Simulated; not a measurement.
A series of calculations on Ge$_{63}$Ga

**1. Relaxation**

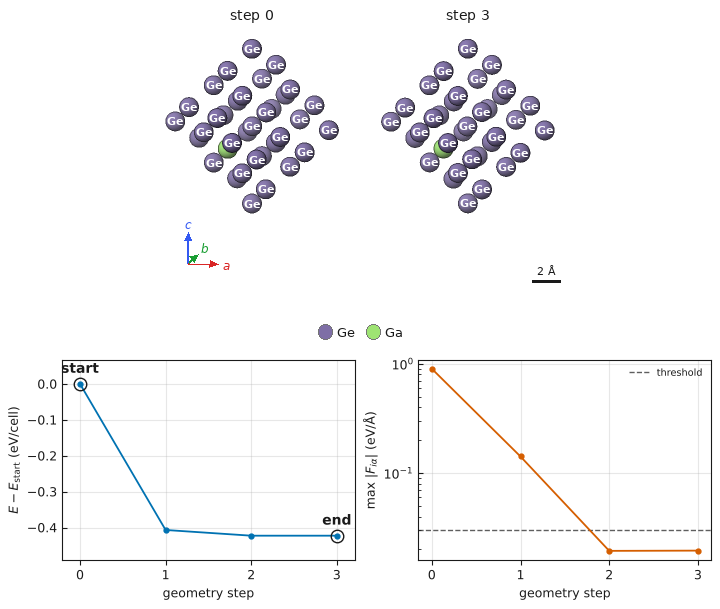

First and last geometry of a relaxation of a defect cell of composition Ge$_{63}$Ga, with the history of the run. A spheres-only model of the atoms within 5.8 Å of the atom that moves most (axes of the cell of the calculation), seen slightly off an axis.

Theory: DFT, PBEsol, PAW, plane waves. Set-up: plane-wave cutoff 420 eV; k-point mesh 1 × 1 × 1; mesh shifted by (0.25, 0.25, 0.25); collinear spin; atoms relaxed in a fixed cell; force threshold 0.03 eV/Å; at most 80 steps.

Did the run converge, and what did it change?

It converged. Over 3 geometry steps the energy falls by 0.423 eV per cell of the calculation. The largest force component goes from 0.9 to 0.019 eV/Å. The atom that moves furthest is a Ge atom (0.069 Å along [−3 0 −1]). By element the largest moves are Ge 0.069 Å, Ga 0.025 Å. The lattice vectors keep their values. Some distances before and after: Ge–Ge 2.374 → 2.459 Å, Ge–Ge 2.366 → 2.442 Å, Ge–Ge 2.521 → 2.452 Å, Ge–Ge 2.414 → 2.466 Å. Bond angles that change, for instance: Ge–Ge–Ge 107.9° → 111.3°, Ge–Ge–Ge 108.8° → 111.2°, Ge–Ge–Ga 108.8° → 110.9°. The run took 6.8 s on 1 × NVIDIA GB200 with 8 threads of Arm Neoverse-V2, peak memory 2.2 GiB.

**2. Defect**

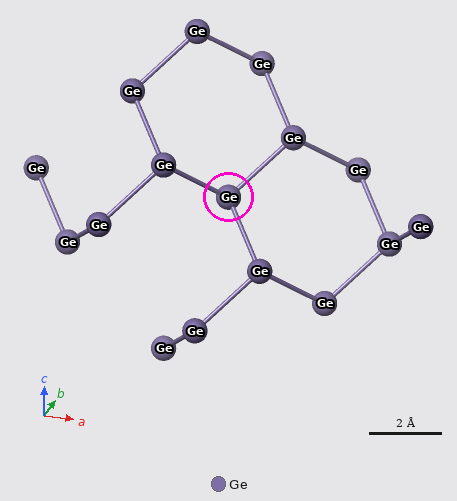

Perfect Ge. A ball-and-stick model of the atoms within 6.0 Å of one point, in a slice 3.4 Å thick across the line of sight, seen from a free direction.

These are results of DFT, HSE06, PAW, plane waves, not measurements. Settings: plane-wave cutoff 420 eV; k-point mesh 1 × 1 × 1; mesh shifted by (0.25, 0.25, 0.25); no spin polarisation. Fermi-Dirac smearing of 0.01 eV. A uniform background neutralises the charged cell. The axes drawn are those of the host's conventional cell.

A germanium atom is replaced by gallium at the ringed place, in charge state −1. The supercell has 64 sites, and the atoms are relaxed at the host's cell.

> Predict the relaxed surroundings of the defect.

In the host the Ge atom has 4 Ge at 2.46 Å; the Ga atom ends with 4 Ge at 2.43 to 2.44 Å. Of the host's atoms, a germanium atom moves furthest from its site, by 0.03 Å.

The relaxed defect, seen from the same direction:

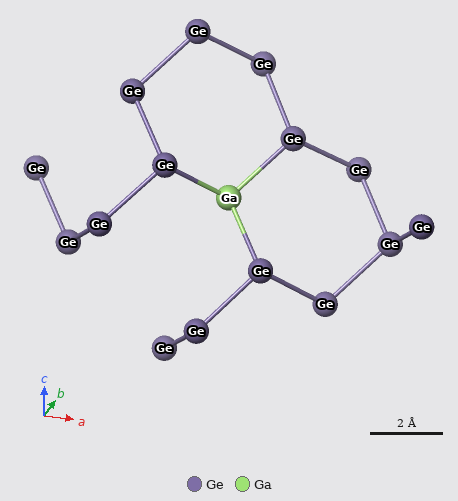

Limits of the set-up: the cell is charged, on a uniform background, and energies carry no finite-size correction.

**3. Defect**

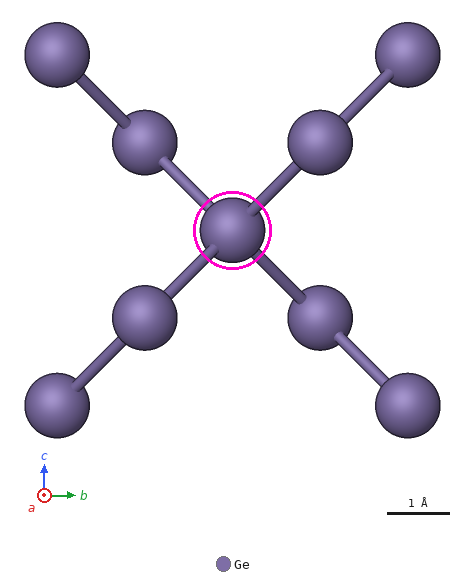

Perfect Ge. The picture is a ball-and-stick view of the atoms within 4.6 Å of one point, in a slice 3.4 Å thick across the line of sight, seen along the a axis.

The calculation used DFT, HSE06, PAW, plane waves. Settings: plane-wave cutoff 420 eV; k-point mesh 1 × 1 × 1; mesh shifted by (0.25, 0.25, 0.25); collinear spin. Fermi-Dirac smearing of 0.01 eV. The axes drawn are those of the host's conventional cell.

A germanium atom is replaced by gallium at the ringed place, in charge state 0. The supercell has 64 sites, and the atoms are relaxed at the host's cell.

Question: Predict the relaxed surroundings of the defect.

Answer: In the host the Ge atom has 4 Ge at 2.46 Å; the Ga atom ends with 4 Ge at 2.42 to 2.46 Å. Of the host's atoms, a germanium atom moves furthest from its site, by 0.03 Å.

The relaxed defect, seen from the same direction:

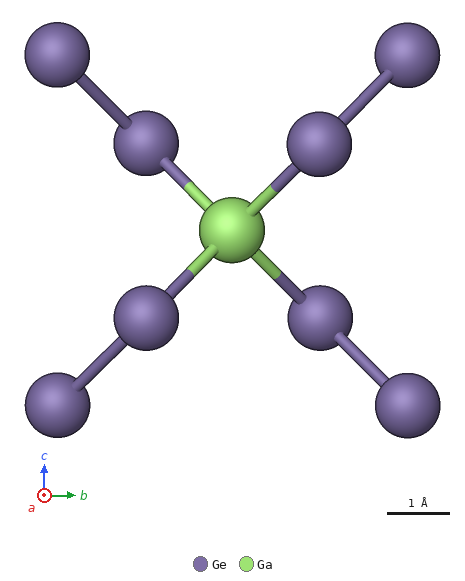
